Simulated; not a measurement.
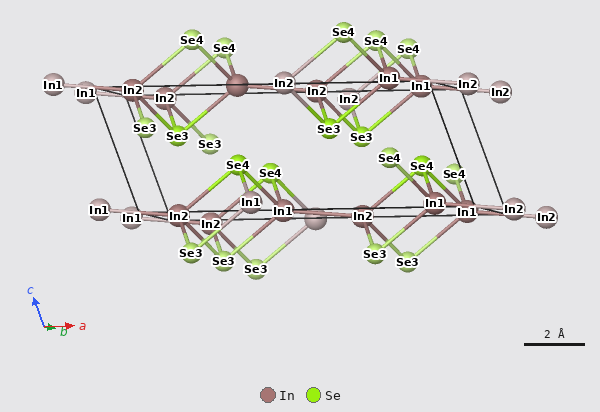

*The input geometry (ball-and-stick view of the cell 2 times as large as that of the calculation, set on its symmetry axes, seen at an oblique angle; neighbours outside the cell are drawn fainter; atoms are numbered from 1 in the order of the input).*

Near neighbours in the crystal (not all of them lie inside the picture): In has 1 In at 2.79 Å and 3 Se at 2.67 to 2.70 Å; Se has 3 In at 2.67 to 2.70 Å.

**Single-point calculation of InSe**

InSe (4 atoms in the cell), computed with DFT, PBEsol, paw_fr, spin-orbit coupling.

The run did not end well. Figures and captions count atoms from 1; the log counts them from 0 in places.

### Input file
```yaml
crystal:
  lattice:
    - [5.8749024003, -2.0558645375, -0.0060218992]
    - [5.8749024003, 2.0558645375, -0.0060218992]
    - [-1.6057598856, 0.0, 4.2710412538]
  atoms:
    - { symbol: In, position: [0.885788312, 0.885788312, 0.0289331641] }
    - { symbol: In, position: [0.114211688, 0.114211688, 0.9710668359] }
    - { symbol: Se, position: [0.6546114122, 0.6546114122, 0.6374302568] }
    - { symbol: Se, position: [0.3453885878, 0.3453885878, 0.3625697432] }
kpoints:
  mp_grid: { grid: [7, 7, 6] }
scf:
  occupations: { method: cold, width: 0.025 }
hamiltonian:
  xc: pbesol
  pseudopotentials: { kind: paw_fr }
output:
  forces: true
  stress: true
  eigenvalues: true
  populations: true
magnetization:
  noncollinear: true
  spin_orbit: true
```

Launched with:
```bash
dft run input.yaml --threads 1 --pin off --max-ram 3072MiB --backend cpu --events-out ev --progress --plain --runs-dir out
```

### Output
```
Engine: dft, x86_64-unknown-linux-gnu
Pseudopotentials: kind: paw_fr
Pseudopotential: In, paw_fr, valence charge 13, recommended cutoff 420 eV (normal), In.paw#standard-fr
Pseudopotential: Se, paw_fr, valence charge 16, recommended cutoff 420 eV (normal), Se.paw#standard-fr
Functional definition: PBEsol
  exchange = pbesol_x
  correlation = pbesol_c
non-collinear run that drives no moment, with spin-orbit: no starting moment large enough to seed its density (crystal.atoms[].spin), no starting occupations that ask for one, no magnetisation constraint and no magnetic field, so the semilocal B_xc is pinned to zero
Crystal: 4 atoms, lattice volume = 103.132 Å³
Basis set: ecut = 420 eV, 2033 PW (Γ), exchange–correlation on 90×90×64 points (8 copies of the dense FFT grid, shifted against one another)
Bands: 70, of which v1, the nominal top of the filled ones, is band 58 counted from 1 (57 counted from 0)
Symmetry: 4 space group operations + 4 with time reversal
Magnetic group: BNS 12.59 (UNI 66), of the structure as read, at distance tolerance 4.7e-5 Å
k-points: 88 of 294
Projection manifold: j_resolved (fully-relativistic pseudo-atomic orbitals)
Non-local potential: In, projectors of the file, l = 0: 2, l = 1: 4, l = 2: 4, l = 3: 4
Non-local potential: Se, projectors of the file, l = 0: 2, l = 1: 4, l = 2: 6, l = 3: 2
PAW form: soft (Blöchl's): semilocal exchange-correlation on the pseudo side does not see the compensation charge
PAW frozen core: In, regenerated for the run's functional, and the local potential with it (the file was generated under x = pbe(κ = 0.804, μ = 0.2195149727645171), c = pbe(β = 0.06672455060314922))
PAW frozen core: Se, regenerated for the run's functional, and the local potential with it (the file was generated under x = pbe(κ = 0.804, μ = 0.2195149727645171), c = pbe(β = 0.06672455060314922))
PAW one-centre angular grid: In, 590 points (default); XC on 64 Gauss nodes
PAW one-centre angular grid: Se, 590 points (default); XC on 96 Gauss nodes
Initial density: superposition of atomic densities (chi_scale 0.1, normalization cell, long waves kept (reshape's long-wave potential 0.02 eV rms))
Initial wavefunctions: pseudopotential atomic-orbital guess
Functional: x = pbesol(κ = 0.804, μ = 0.12345679012345678), c = pbesol(β = 0.046)
SCF iter   1: F=—  HF=-21906.099680 eV  |F-HF|=—  |Δ(HF+E_count)|=         —  Δρ=4.09e-2  dr2=2.77e0  dr2_m=0.00e0 (ungated)  ethr=3.10e-3  |M|=0.00e0 ∫|m|=0.00e0 μB  |m|>n=0.0e0 m-floor=0.0e0 τ_xc=0.0e0  β_m=0.30  ⟨swp⟩=6.9  Hψ=13622  notcnv=0  defer=36
preconditioner: auto → Resta (q_TF=auto, 2.479 Å⁻¹)  ε∞=3.4  [insulator: Δε(μ)=0.597 eV  Ē_g=14.454 eV  σ=0.025 eV  W_gap=1.00  n_scr=32 (ndim 8)  ℏωp=22.5 eV  f_vac=0.000  D(μ)=-0.00/eV (n_scr^D=0)  ε∞_Penn≈3.4]
spin=Noncollinear: Resta preconditioning applied to the charge; magnetization (m_x, m_y, m_z) channels mix plain (no charge-response kernel on spin).
SCF iter   2: F=—  HF=-21905.532606 eV  |F-HF|=—  |Δ(HF+E_count)|=   5.67e-1  S|Δr|=    0.00e0  Δρ=2.59e-2  dr2=9.79e-1  dr2_m=0.00e0 (ungated)  ethr=3.10e-3  |M|=0.00e0 ∫|m|=0.00e0 μB  |m|>n=0.0e0 m-floor=0.0e0 τ_xc=0.0e0  β_m=0.52  ⟨swp⟩=2.0  Hψ=3884  notcnv=0  defer=506
SCF iter   3: F=—  HF=-21905.195374 eV  |F-HF|=—  |Δ(HF+E_count)|=   3.37e-1  S|Δr|=    0.00e0  Δρ=6.93e-3  dr2=4.04e-2  dr2_m=0.00e0 (ungated)  ethr=1.69e-3  |M|=0.00e0 ∫|m|=0.00e0 μB  |m|>n=0.0e0 m-floor=0.0e0 τ_xc=0.0e0  β_m=0.63  ⟨swp⟩=3.1  Hψ=4065  notcnv=0  defer=506
SCF iter   4: F=—  HF=-21905.181114 eV  |F-HF|=—  |Δ(HF+E_count)|=   1.43e-2  S|Δr|=    0.00e0  Δρ=1.49e-3  dr2=2.68e-3  dr2_m=0.00e0 (ungated)  ethr=6.96e-5  |M|=0.00e0 ∫|m|=0.00e0 μB  |m|>n=0.0e0 m-floor=0.0e0 τ_xc=0.0e0  β_m=0.70  ⟨swp⟩=3.0  Hψ=4795  notcnv=0  defer=518
SCF iter   5: F=—  HF=-21905.181104 eV  |F-HF|=—  |Δ(HF+E_count)|=   1.05e-5  S|Δr|=    0.00e0  Δρ=3.99e-4  dr2=1.62e-4  dr2_m=0.00e0 (ungated)  ethr=4.62e-6  |M|=0.00e0 ∫|m|=0.00e0 μB  |m|>n=0.0e0 m-floor=0.0e0 τ_xc=0.0e0  β_m=0.85  ⟨swp⟩=2.0  Hψ=3469  notcnv=0  defer=518
SCF iter   6: F=—  HF=-21905.181192 eV  |F-HF|=—  |Δ(HF+E_count)|=   8.82e-5  S|Δr|=    0.00e0  Δρ=1.07e-4  dr2=1.15e-5  dr2_m=0.00e0 (ungated)  ethr=2.79e-7  |M|=0.00e0 ∫|m|=0.00e0 μB  |m|>n=0.0e0 m-floor=0.0e0 τ_xc=0.0e0  β_m=0.79  ⟨swp⟩=2.0  Hψ=5373  notcnv=0  defer=518
SCF iter   7: F=—  HF=-21905.181196 eV  |F-HF|=—  |Δ(HF+E_count)|=   4.18e-6  S|Δr|=    0.00e0  Δρ=2.85e-5  dr2=7.79e-7  dr2_m=0.00e0 (ungated)  ethr=1.98e-8  |M|=0.00e0 ∫|m|=0.00e0 μB  |m|>n=0.0e0 m-floor=0.0e0 τ_xc=0.0e0  β_m=0.90  ⟨swp⟩=2.0  Hψ=5375  notcnv=0  defer=518
SCF iter   8: F=-21905.181197 eV  HF=-21905.181197 eV  |F-HF|=3.46e-8  |Δ(HF+E_count)|=   7.08e-7  S|Δr|=    0.00e0  Δρ=5.70e-6  dr2=3.83e-8  dr2_m=0.00e0 (ungated)  ethr=1.72e-10  |M|=0.00e0 ∫|m|=0.00e0 μB  |m|>n=0.0e0 m-floor=0.0e0 τ_xc=0.0e0  ⟨swp⟩=10.6  Hψ=15928  notcnv=0
SCF 1 converged in 8 iterations: F = -21905.181197 eV  dr2 = 3.83e-8
```

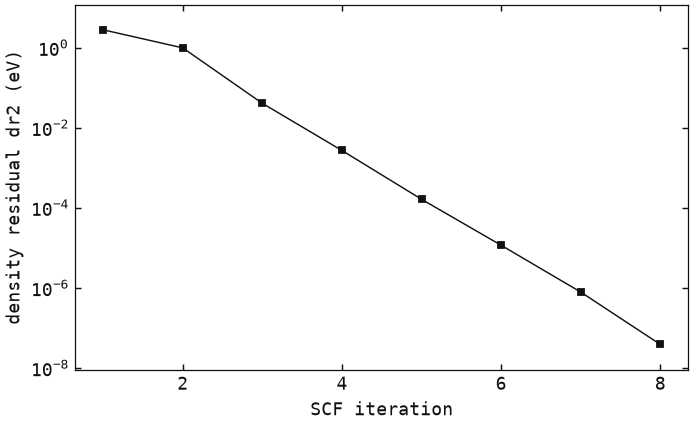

*Convergence of the self-consistent field: density residual dr2 against the SCF iteration.*

The run ended after 8 iterations.

```
  greatest PAW one-centre occupation: 0.999 electrons in one spin orbital (limit 2), on the Se atom at site 3 (counted from 0), in its partial waves of l = 2
```

### Outcome

```csv
quantity,value
outcome,stopped at the time limit
space group (tolerance 0.01 Å),C2/m (12)
hardware,"1 thread of AMD EPYC (Zen 3), 32 GiB of memory available, shared host"
wall time,2.2 min
peak memory,1.2 GiB
```

### What went wrong

Settings chosen away from the usual ones: scf.occupations.method = "cold", scf.occupations.width = 0.025, hamiltonian.pseudopotentials = {"kind": "paw_fr"}, magnetization = {"noncollinear": true, "spin_orbit": true}. The run was cut off by its time limit, so the output is incomplete.
